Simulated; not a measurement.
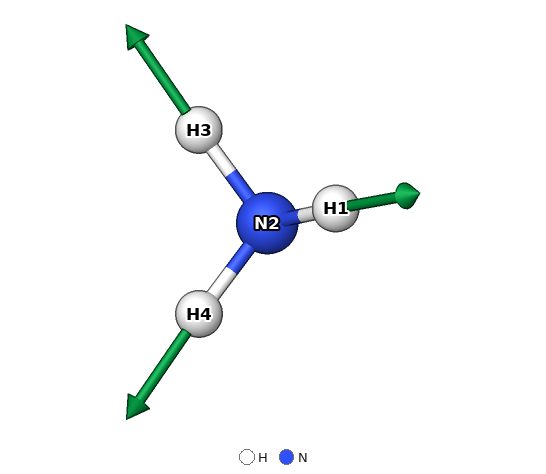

The arrows show one normal mode. Harmonic vibrations computed with RKS PBE0-D4/def2-TZVP at a stationary point of the same level.

### What kind of motion is it?

Mostly in-phase stretching of 3 N–H bonds.

### At what wavenumber does it lie?

3502 cm⁻¹; it is mode 4 of 6 counted from the lowest.

Timing: the PBE0-D4/def2-TZVP vibrational analysis behind this (4 atoms in its input) needed 0.95 s of wall time on 8 threads of Arm Neoverse V2. The host was shared with other jobs. The program was a development build.
